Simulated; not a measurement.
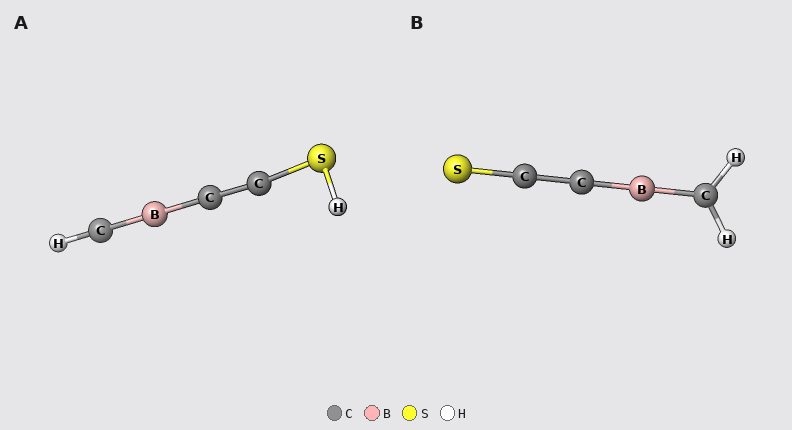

2 stationary structures of one formula. The species has charge +1 and is a spin singlet. Geometries: PBE0-D4/def2-TZVP. Electronic energies: ωB97M-V/def2-TZVPP, without zero-point energy. No frequency run is at hand to confirm each as a minimum. Each is one conformer, not always the lowest.

Question: Which is lowest in energy, and by how much?

Answer: B is lowest; A lies 43.3 kcal/mol above it.

Give E(B) − E(A) in kcal/mol at these levels too: PBE0-D4/def2-TZVP; ωB97M-V/def2-TZVPP; PBE0-D4/def2-TZVPP; RHF-CCSD(T) (frozen core)/def2-TZVPP; r2SCAN-D4/def2-TZVPP; B3LYP-D4/def2-TZVPP; PBE-D4/def2-TZVPP.

```
                               level  E(B) − E(A) (kcal/mol)
                   PBE0-D4/def2-TZVP                   −47.3
                  ωB97M-V/def2-TZVPP                   −43.3
                  PBE0-D4/def2-TZVPP                   −47.2
RHF-CCSD(T) (frozen core)/def2-TZVPP                   −49.1
                r2SCAN-D4/def2-TZVPP                   −49.3
                 B3LYP-D4/def2-TZVPP                   −47.4
                   PBE-D4/def2-TZVPP                   −48.3
```

Cost: 14 timed runs behind this (inputs of 7 atoms) took 2.5 s to 2.2 min of wall time each (median 6.5 s), on 2 threads of Arm Neoverse V2. Of these: B3LYP-D4/def2-TZVPP (2 runs), 2.5 to 3.7 s each; CCSD(T)/def2-TZVPP (2 runs), 85 s to 2.2 min each. Each time covers all that its run computed. The hosts were shared with other jobs. The program was a development build.
